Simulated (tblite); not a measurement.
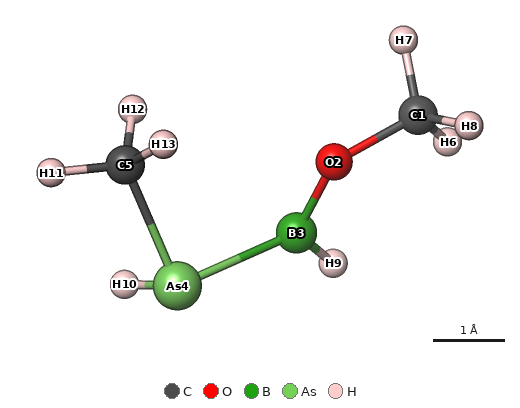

Figure 1. The input geometry (ball-and-stick view, seen at a tilt; atoms are numbered from 1 in the order of the input). Bond lengths as drawn: As–B 2.03 Å, As–C 1.98 Å, As–H 1.51 Å, B–H 1.19 Å, B–O 1.33 Å, C–H 1.09 Å and C–O 1.41 Å.

**C2H8AsBO: molecular dynamics (part 1 of 2)**

C2H8AsBO, SMILES COB[AsH]C, computed with GFN2-xTB Langevin dynamics, gas phase (tblite 0.8.0).

**Log**
```
t/fs     T/K      E/eV
    0.0   500.1   -436.63295
   25.0   369.9   -436.05468
   50.0   338.6   -435.98787
   75.0   519.1   -436.02623
  100.0   312.6   -435.97959
  125.0   382.6   -435.76961
  150.0   564.0   -436.10896
  175.0   482.6   -435.69381
  200.0   567.8   -435.79855
  225.0   511.2   -435.66712
  250.0   723.5   -435.91683
  275.0   588.8   -435.59890
  300.0   334.3   -435.53726
  325.0   377.1   -435.56405
  350.0   646.5   -435.80811
  375.0   515.4   -435.83407
  400.0   682.3   -435.81064
  425.0   544.7   -435.82799
  450.0   667.3   -436.22122
  475.0   541.2   -436.26327
  500.0   325.7   -435.90015
  525.0   427.6   -436.12582
  550.0   389.8   -435.96165
  575.0   563.9   -435.99720
  600.0   462.3   -435.80408
  625.0   422.9   -435.60465
  650.0   603.5   -435.84887
  675.0   476.2   -435.76710
  700.0   535.9   -436.05723
  725.0   466.8   -435.99745
  750.0   429.6   -435.83723
  775.0   472.3   -435.86919
  800.0   506.2   -435.88953
  825.0   429.0   -435.79580
  850.0   647.7   -436.11665
  875.0   558.1   -435.88485
  900.0   434.1   -435.91900
  925.0   434.4   -435.85536
  950.0   383.5   -435.77749
  975.0   375.9   -435.83359
 1000.0   500.5   -436.03714
```

**Trajectory as extended XYZ (Å, eV, eV/Å), 36 of the 41 frames kept, from step=0 to step=40**
```
13
Properties=species:S:1:pos:R:3:forces:R:3 step=0 time_fs=0.0 energy=-436.63295 temperature=500.1
C     2.1745    0.4192    0.6376    0.0000   0.0037   0.0019
O     0.8891   -0.0838    0.3678    0.0010  -0.0030   0.0000
B     0.4958   -0.6204   -0.7796    0.0010   0.0033  -0.0009
As   -1.4114   -1.3011   -0.7838   -0.0001  -0.0019  -0.0001
C    -2.1810    0.1195    0.3668    0.0018   0.0061   0.0035
H     2.8144    0.3745   -0.2481   -0.0002   0.0018   0.0044
H     2.0822    1.4554    0.9715    0.0027  -0.0052  -0.0065
H     2.6227   -0.1723    1.4395   -0.0041   0.0027  -0.0015
H     1.2407   -0.7177   -1.6968   -0.0019  -0.0022   0.0009
H    -1.7527   -0.6166   -2.0881    0.0021   0.0007  -0.0028
H    -3.2692    0.1173    0.3043    0.0015   0.0030  -0.0005
H    -1.8113    1.1050    0.0917   -0.0039  -0.0055   0.0030
H    -1.8980   -0.0785    1.3997    0.0002  -0.0034  -0.0014
13
Properties=species:S:1:pos:R:3:forces:R:3 step=1 time_fs=25.0 energy=-436.05468 temperature=369.9
C     2.1710    0.3204    0.6539    0.6721  -2.3302  -0.5536
O     0.8843   -0.1532    0.3250   -0.2959   0.1122   1.1534
B     0.4245   -0.4759   -0.8792   -1.6781  -0.0670   3.1278
As   -1.3890   -1.2693   -0.7585   -1.0692   0.3413  -0.4528
C    -2.3723    0.1123    0.3363   -0.7370   1.5572  -1.2308
H     2.8883   -0.1017   -0.1130   -0.3531   0.5628   0.6499
H     2.1825    1.3753    0.6154    0.1258   1.0748   0.2617
H     2.4536   -0.1245    1.6436   -0.2583   0.6783  -0.6706
H     1.1218   -0.3257   -1.6675    2.2741   0.2670  -3.5630
H    -1.8271   -0.6264   -2.0800   -0.0104  -0.2643   0.1430
H    -3.5141    0.1243    0.1658    1.6784  -0.3778   0.3141
H    -2.0426    1.1841    0.1147   -0.2276  -1.3110   0.0566
H    -2.1297   -0.0505    1.3600   -0.1209  -0.2433   0.7644
13
Properties=species:S:1:pos:R:3:forces:R:3 step=2 time_fs=50.0 energy=-435.98787 temperature=338.6
C     2.1489    0.2618    0.7138    1.4858  -0.5614  -1.4952
O     0.8514   -0.0909    0.3791   -0.7535  -0.9791  -0.8789
B     0.3530   -0.2976   -0.8600   -0.3549   0.3009   0.9526
As   -1.4335   -1.2195   -0.6996   -0.1473  -0.4639  -0.0928
C    -2.5018    0.0901    0.3595   -1.4274  -0.1821  -2.2849
H     2.9635   -0.2490    0.0089   -1.5038   0.7341   1.1402
H     2.2080    1.3379    0.4789    0.5383  -0.2073   0.9496
H     2.3111   -0.1384    1.7298    0.1851   0.8961  -0.3342
H     0.9137   -0.0101   -1.8373    0.3784  -0.0580  -0.2759
H    -2.0295   -0.9268   -2.0743    0.1162   0.2586   0.1642
H    -3.5620    0.1148   -0.1218    1.3528  -0.4937   1.4265
H    -2.1805    1.0855    0.2229    0.7145   1.1431  -0.1764
H    -2.3866   -0.1469    1.3825   -0.5842  -0.3874   0.9052
13
Properties=species:S:1:pos:R:3:forces:R:3 step=3 time_fs=75.0 energy=-436.02623 temperature=519.1
C     2.1741    0.1814    0.7743    0.7914   0.0885  -0.8448
O     0.8455   -0.0271    0.3987   -0.9524  -0.6468  -2.1299
B     0.3193   -0.3054   -0.8541    1.2054   0.0348   0.8594
As   -1.5141   -1.2062   -0.7012    0.7028  -0.0099  -0.1638
C    -2.5931    0.1091    0.3274   -0.1850  -1.1065  -0.4846
H     2.9562   -0.3585    0.1497   -1.0243   0.3902   0.2563
H     2.4114    1.2771    0.6623   -0.1103  -0.9373   0.7479
H     2.1944   -0.2915    1.7588    0.5395   0.7852   0.2433
H     1.0184   -0.2711   -1.9006   -0.6883   0.0006   1.1956
H    -1.9425   -0.6898   -2.0396   -0.2132   0.0308  -0.1598
H    -3.5550    0.0186   -0.1954   -0.2750  -0.1728   1.0187
H    -2.2847    1.0821    0.0975    0.7235   1.4478   0.0452
H    -2.5308   -0.0966    1.4065   -0.5140   0.0954  -0.5835
13
Properties=species:S:1:pos:R:3:forces:R:3 step=5 time_fs=125.0 energy=-435.76961 temperature=382.6
C     2.2375    0.2072    0.7134   -0.9344  -2.2003  -0.3192
O     0.8754   -0.1683    0.5928   -1.4137  -0.4622  -1.5189
B     0.2653   -0.5701   -0.6142    0.4105   0.7214   3.5527
As   -1.6778   -1.1604   -0.7059    1.1902  -0.3125  -1.3858
C    -2.4935    0.2239    0.3719    0.8212   1.1220  -2.6743
H     2.7765    0.0012   -0.1908    0.2524   0.3576  -0.7984
H     2.3155    1.1881    1.0522    0.1528   1.5848   0.4482
H     2.6281   -0.5047    1.4220    0.4245  -0.0608   0.7411
H     0.9419   -0.4405   -1.4836    0.9662  -0.1336  -1.8849
H    -1.5732   -0.2997   -2.0155   -0.5050  -0.4733   0.2881
H    -3.4502   -0.0615    0.5474   -2.9103  -0.9993   1.0748
H    -2.6366    1.0917   -0.3130    0.7054  -0.0156   0.9958
H    -1.9337    0.3088    1.2375    0.8402   0.8717   1.4807
13
Properties=species:S:1:pos:R:3:forces:R:3 step=6 time_fs=150.0 energy=-436.10896 temperature=564.0
C     2.1618    0.1702    0.7290    0.6199   0.5681   1.0792
O     0.8389   -0.2281    0.5953   -1.7212  -0.3449  -1.2926
B     0.2668   -0.6385   -0.6128    1.1108   0.2243   1.5694
As   -1.7288   -1.1515   -0.6904    0.0976   1.1841   0.6276
C    -2.4465    0.4253    0.5212    0.3256  -1.4347  -0.9231
H     2.6402    0.2063   -0.2702    0.1968  -0.2227   0.6706
H     2.1726    1.2317    1.1700    0.0052  -1.2715  -0.5258
H     2.6908   -0.5122    1.4989   -0.5906   0.8757  -1.3311
H     1.1160   -0.8783   -1.3997   -0.3824   0.0450  -0.5583
H    -2.1419   -0.5020   -2.0372    0.3772  -0.0720   0.3810
H    -3.4717    0.1262    0.7322    0.0114   0.3405   0.1737
H    -2.4021    1.3835    0.0118    0.0696  -0.1264   0.1497
H    -1.8311    0.3725    1.4135   -0.1200   0.2346  -0.0202
13
Properties=species:S:1:pos:R:3:forces:R:3 step=7 time_fs=175.0 energy=-435.69381 temperature=482.6
C     1.9297    0.0936    0.6976    2.4295   0.7274   2.2784
O     0.6570   -0.1894    0.4498   -2.4371  -0.7927  -1.0774
B     0.1782   -0.7249   -0.6743    0.6191   1.2365  -0.6973
As   -1.7659   -1.0911   -0.6426   -0.4113  -2.0417   0.9414
C    -2.3203    0.2879    0.5839   -0.3229   1.3239   2.2445
H     2.5922   -0.0120   -0.1731   -0.0223   0.1128   0.2335
H     2.0443    1.1243    1.1894   -0.1170  -1.0293  -0.8151
H     2.1896   -0.6449    1.5159    0.6156   0.6031  -0.6796
H     0.7765   -0.5523   -1.7723   -0.2500  -0.6327   1.1962
H    -1.7534   -0.2052   -1.7036   -0.4547   1.3866  -2.2491
H    -3.4921    0.3926    0.6831    2.2181  -0.2007  -0.0520
H    -1.8656    1.2970    0.3626   -0.6869  -0.8915  -0.0692
H    -1.8390    0.0481    1.6130   -1.1802   0.1983  -1.2544
13
Properties=species:S:1:pos:R:3:forces:R:3 step=8 time_fs=200.0 energy=-435.79855 temperature=567.8
C     1.8323    0.0368    0.7800   -0.0903  -0.2283  -0.0447
O     0.5052   -0.1583    0.3969   -0.2474  -0.4826  -2.2324
B     0.1486   -0.7229   -0.8242    0.2901  -0.4283   1.4928
As   -1.8332   -1.0750   -0.6055   -0.4746   0.3275   0.1460
C    -2.1730    0.3054    0.8273   -1.4556   1.4207   0.2109
H     2.4873   -0.0492   -0.0796    0.3322  -0.0301   0.0074
H     1.9385    0.9905    1.2613   -0.0083   0.7748   0.0143
H     2.0596   -0.6888    1.5379    0.4007  -0.6729   0.3150
H     0.9263   -1.3988   -1.5220   -0.5729   1.0852   0.5740
H    -2.5872   -0.3052   -1.7925    0.6235  -0.1962   0.6732
H    -3.3160    0.6638    0.6780    2.3822  -0.7057   0.6044
H    -1.5100    1.1763    0.6659   -0.5417  -0.2235  -0.3941
H    -1.9561    0.1177    1.9245   -0.6381  -0.6405  -1.3668
13
Properties=species:S:1:pos:R:3:forces:R:3 step=9 time_fs=225.0 energy=-435.66712 temperature=511.2
C     1.7968   -0.0497    0.7804   -0.2613   0.7993  -0.0661
O     0.4356   -0.0606    0.3336    1.1358  -1.8044  -0.3932
B     0.0054   -0.8771   -0.7173    0.9994   1.9799   1.2982
As   -1.9204   -1.1025   -0.5001   -1.4472   1.3066  -1.2925
C    -2.1400    0.2683    0.9007   -1.0402   1.4511  -0.6941
H     2.4535   -0.1581   -0.0585    0.4808  -0.4951  -0.5772
H     2.0918    0.9114    1.2224   -0.6091   0.0738   0.0609
H     1.9923   -0.8103    1.5445   -0.2938  -0.0905  -0.2893
H     0.6966   -1.1094   -1.6399    0.1348  -0.3301   0.2181
H    -2.1334    0.0234   -1.7315    0.0352  -1.0751   0.7611
H    -3.1830    0.6412    1.1365    0.9851  -0.0546  -0.9660
H    -1.3582    1.0383    0.9560   -0.7294   0.2883  -0.8187
H    -1.9201   -0.2129    1.7682    0.6099  -2.0493   2.7588
13
Properties=species:S:1:pos:R:3:forces:R:3 step=10 time_fs=250.0 energy=-435.91683 temperature=723.5
C     1.8910   -0.0903    0.8168    0.3165   1.4748   0.6898
O     0.5531   -0.0991    0.3779   -0.2203  -0.1017   0.8963
B    -0.0142   -0.8022   -0.5971    1.0519  -0.6865   0.3667
As   -2.0037   -1.1301   -0.4322    0.4985  -0.5953  -0.0809
C    -2.2566    0.1875    0.9432   -0.0642   1.0553  -0.0029
H     2.6244   -0.0210    0.0282    0.1304  -0.8870  -0.7132
H     2.0417    0.9172    1.2685   -0.2697  -0.4628   0.4345
H     2.1621   -0.8652    1.5822   -0.5711   0.4716  -0.8849
H     0.7864   -1.4299   -1.2001   -0.2865  -0.1956  -0.6756
H    -2.3154   -0.2051   -1.5160   -0.3249   0.3942  -0.6488
H    -3.2846    0.2926    1.2607   -0.3891   0.5655  -0.4061
H    -1.6894    1.1031    0.7734   -0.8352   0.5712  -0.8676
H    -1.7646   -0.0182    1.8340    0.9637  -1.6037   1.8927
13
Properties=species:S:1:pos:R:3:forces:R:3 step=11 time_fs=275.0 energy=-435.59890 temperature=588.8
C     1.9695   -0.2111    0.7612    1.3756   1.0838  -0.5370
O     0.6188   -0.2125    0.4893   -0.8311   0.2701   0.0865
B     0.0469   -0.8353   -0.5057   -1.2277  -0.6446  -0.7292
As   -2.0943   -1.1492   -0.3945    0.9084   0.4590   0.9522
C    -2.5218    0.2133    1.1031    2.9369   0.9025   0.3122
H     2.6399   -0.2468   -0.1503   -0.7762  -0.5338   0.5222
H     2.2178    0.8010    1.1665   -0.1113  -0.8732   0.4690
H     2.1482   -1.0686    1.4164    0.4702   0.4452   0.1126
H     0.7079   -1.4301   -1.2968   -0.1340   0.1230  -0.0943
H    -2.6331   -0.3928   -1.6460    0.3957   0.1553   0.5430
H    -3.4461   -0.0079    1.5578   -0.9261   0.1447   0.2602
H    -2.3619    1.2040    0.7218   -1.3812   0.6306  -1.2479
H    -1.7494    0.5097    1.9265   -0.6992  -2.1626  -0.6494
13
Properties=species:S:1:pos:R:3:forces:R:3 step=13 time_fs=325.0 energy=-435.56405 temperature=377.1
C     1.9251   -0.2844    0.8001   -0.3630  -0.8927  -0.4757
O     0.4761   -0.3188    0.6394    1.4148   0.2729  -1.0206
B    -0.0281   -0.9553   -0.4265   -0.7579  -0.4075   0.2928
As   -2.1562   -1.0816   -0.2890    0.8602  -0.5290   0.1895
C    -2.9682    0.0767    1.1703    1.0587   0.5355   0.6669
H     2.4442   -0.2745   -0.1579   -0.2384   0.4650  -0.2730
H     2.3933    0.4400    1.4579   -0.8241   0.4134   0.0855
H     2.1455   -1.2616    1.1722    0.4050  -0.7673   0.7153
H     0.5845   -1.6847   -1.2750   -0.5428   1.1953   1.0705
H    -2.4224   -0.1899   -1.4562    0.0523   0.3108  -0.0466
H    -3.5780   -0.6787    1.6879   -0.5501   0.7593  -0.3816
H    -3.4232    0.8812    0.5868   -0.7846  -0.4740   0.4080
H    -2.4623    0.6316    2.0267    0.2700  -0.8816  -1.2311
13
Properties=species:S:1:pos:R:3:forces:R:3 step=14 time_fs=350.0 energy=-435.80811 temperature=646.5
C     1.8660   -0.2969    0.8424    1.1370  -1.4400   0.5963
O     0.4903   -0.3064    0.6693   -0.9048   0.0267   0.5535
B    -0.2797   -0.7520   -0.3397    2.9410   0.3690  -0.2911
As   -2.1569   -1.0610   -0.2514   -2.1626   0.2124  -0.4302
C    -3.0362    0.0708    1.2039    0.0060   1.5442  -1.2598
H     2.4367   -0.1487   -0.0732   -0.1381   0.7269  -0.1583
H     2.1769    0.3312    1.6994   -0.3885   0.2851  -0.7712
H     2.2551   -1.3077    1.1585   -0.6951   0.2787  -0.0944
H     0.3655   -1.1022   -1.3317   -0.6463   0.1205   0.3503
H    -2.4312   -0.0753   -1.4334    0.0544  -0.4382   0.4707
H    -3.4412   -0.5858    1.9755   -0.5612   0.4225  -0.3957
H    -3.6667    0.9888    0.7879    0.4568  -2.3767   0.7836
H    -2.2354    0.6131    1.6486    0.9014   0.2690   0.6462
13
Properties=species:S:1:pos:R:3:forces:R:3 step=15 time_fs=375.0 energy=-435.83407 temperature=515.4
C     1.8806   -0.3922    0.9165    2.3360  -0.0590   1.9139
O     0.5202   -0.3741    0.9015   -1.8054  -1.4064  -1.4662
B    -0.1284   -0.6189   -0.2950   -0.8760   0.5060   2.4666
As   -2.2176   -1.0926   -0.1535    0.5440   0.1966  -1.3576
C    -3.0038    0.0559    1.2072   -0.9525   0.1897  -0.1000
H     2.3185    0.0127    0.0158    0.1942   0.5838  -0.0879
H     2.1709    0.1019    1.8697    0.0993   0.7134  -0.7090
H     2.4684   -1.3412    1.0928   -1.3823  -0.1971  -0.5478
H     0.5551   -0.5970   -1.2011    0.2070  -0.2141  -1.2191
H    -2.6547   -0.0631   -1.2438    0.3208  -0.5346   0.1189
H    -2.9117   -0.4417    2.1520   -0.5286  -0.3384   0.5915
H    -4.0555    0.4100    0.9718    1.0628  -0.8105   0.3519
H    -2.4160    0.9193    1.3085    0.7806   1.3707   0.0449
13
Properties=species:S:1:pos:R:3:forces:R:3 step=16 time_fs=400.0 energy=-435.81064 temperature=682.3
C     1.9344   -0.4013    1.0897   -0.6660   1.4318   0.3874
O     0.4852   -0.5003    1.0095   -0.0865  -0.3111  -1.6757
B    -0.2976   -0.6222   -0.1649    0.8604  -0.6150   2.7335
As   -2.2629   -1.2032   -0.0407    1.0715   0.2547   2.2879
C    -3.0484    0.2138    1.2190   -0.8171  -0.6706  -0.7896
H     2.4077   -0.0458    0.1531   -0.4910   0.0042   0.4055
H     2.1293    0.3079    1.9418   -0.2118  -0.1051  -0.9251
H     2.4933   -1.2660    1.4089   -0.5811  -0.9757  -0.1555
H     0.2042   -0.8778   -1.1495    0.7677   0.1769  -1.1027
H    -2.6135   -0.6344   -1.2862   -0.5013   0.9216  -1.3893
H    -2.6501    0.1241    2.1988    0.5811  -0.5533   0.8033
H    -4.0863   -0.1630    1.2670    0.1183   0.6911   0.1390
H    -3.0114    1.2873    1.0316   -0.0441  -0.2494  -0.7188
13
Properties=species:S:1:pos:R:3:forces:R:3 step=17 time_fs=425.0 energy=-435.82799 temperature=544.7
C     1.8170   -0.3944    1.2041    0.2129   1.0420  -2.1977
O     0.4683   -0.6635    1.1138   -1.7155  -0.5387  -1.2350
B    -0.2420   -0.9114   -0.0291   -0.1291   1.2016   1.3974
As   -2.2781   -1.3178    0.1038   -0.2416   0.2489  -1.3523
C    -3.1258    0.1748    1.0858    2.6085   1.8665   1.1082
H     2.2817   -0.2146    0.1896   -0.3152  -0.3097   0.8042
H     2.0307    0.4481    1.8081   -0.2634   1.4082   0.5461
H     2.2804   -1.1618    1.7129    1.1533  -2.1636   0.7305
H     0.1484   -0.6870   -1.1137    0.4714  -0.2979   0.0339
H    -2.5388   -0.4551   -1.3174    0.2375  -0.9948   0.9546
H    -2.5593    0.3897    2.0740   -0.4909  -0.3191  -1.4076
H    -4.1248    0.1339    1.4113   -1.2632  -0.5311  -0.1567
H    -2.9754    1.0765    0.4346   -0.2645  -0.6124   0.7745
13
Properties=species:S:1:pos:R:3:forces:R:3 step=18 time_fs=450.0 energy=-436.22122 temperature=667.3
C     1.7260   -0.3872    1.4072    1.4577  -1.3843  -1.4540
O     0.3939   -0.7440    1.2545   -0.4523   0.9077  -0.2251
B    -0.1851   -0.9747    0.0858   -1.1578  -0.9339   0.4061
As   -2.2488   -1.4121    0.2065    0.4813   0.4745   0.1805
C    -3.0248    0.3084    0.9034   -0.1828  -0.1470   1.3176
H     2.3055   -0.4205    0.4094   -0.7998   0.0140   1.0730
H     1.8592    0.5899    1.8065   -0.1964   0.7562   0.4550
H     2.1927   -1.1392    2.0516    0.1005   0.1746   0.1597
H     0.4206   -1.3332   -0.8479    0.2663   0.3642  -0.3627
H    -2.4992   -1.1010   -1.2364   -0.0488   0.0774  -0.1722
H    -2.7674    0.3549    2.0019    0.5172   0.3277  -1.0876
H    -4.1058    0.2352    1.0229   -0.2785  -0.2158  -0.6384
H    -2.8207    1.2370    0.3546    0.2934  -0.4154   0.3482
13
Properties=species:S:1:pos:R:3:forces:R:3 step=19 time_fs=475.0 energy=-436.26327 temperature=541.2
C     1.7217   -0.3900    1.5832   -0.4171  -0.8110   1.2516
O     0.3722   -0.6904    1.2719    0.0942   0.1799  -0.1854
B    -0.1894   -1.1780    0.1740    0.8365   0.2065  -0.7668
As   -2.1747   -1.4911    0.2718    0.0136   0.0637   0.5365
C    -2.8375    0.3511    0.6930   -0.0254   0.2188   0.5148
H     2.4359   -0.5318    0.7927    0.1512  -0.8515  -0.5487
H     1.8427    0.6653    1.7987   -0.4229   0.2795   0.5655
H     1.9251   -1.0392    2.5107    0.2050   1.0267  -1.2609
H     0.4485   -1.4028   -0.8642   -0.2940   0.1089   0.8615
H    -2.3970   -1.3023   -1.1973   -0.0030   0.0535  -0.1468
H    -2.8974    0.6970    1.7443    0.1481  -0.7734  -0.3256
H    -3.8426    0.2734    0.3178   -0.6392   0.3246  -0.0757
H    -2.3501    1.1689    0.1828    0.3529  -0.0262  -0.4201
13
Properties=species:S:1:pos:R:3:forces:R:3 step=21 time_fs=525.0 energy=-436.12582 temperature=427.6
C     1.6541   -0.3592    1.6164   -1.4727   0.9955  -1.9440
O     0.2677   -0.6667    1.2011    1.6876   0.4267   0.4935
B    -0.1462   -1.4084    0.1910   -0.1987  -0.1412   0.2301
As   -2.1677   -1.5378    0.3629    0.1763  -0.7180  -0.0598
C    -2.6715    0.3295    0.2588    0.8745   1.8266   1.7631
H     2.3619   -0.5958    0.8290    0.0839  -0.8133  -0.0847
H     1.7302    0.7452    1.6213   -0.2824  -0.4078   0.8055
H     1.8224   -0.8691    2.5307    0.2769  -0.0823   0.6749
H     0.5358   -2.0227   -0.5581    0.0832   0.1925   0.0943
H    -2.4058   -1.6237   -1.0923   -0.0039  -0.5019  -0.5045
H    -3.2612    0.5949    1.1646   -0.3260  -0.2363  -0.7272
H    -3.1975    0.4621   -0.6636   -0.4366   0.4665  -0.1295
H    -1.8484    1.1027    0.3732   -0.4620  -1.0071  -0.6118
```

Timing: the tblite run behind this (13 atoms in its input) took 27 s of wall time on one thread of Intel Xeon at 2.5 GHz, with a peak memory of 0.18 GiB. The host was shared with other jobs.
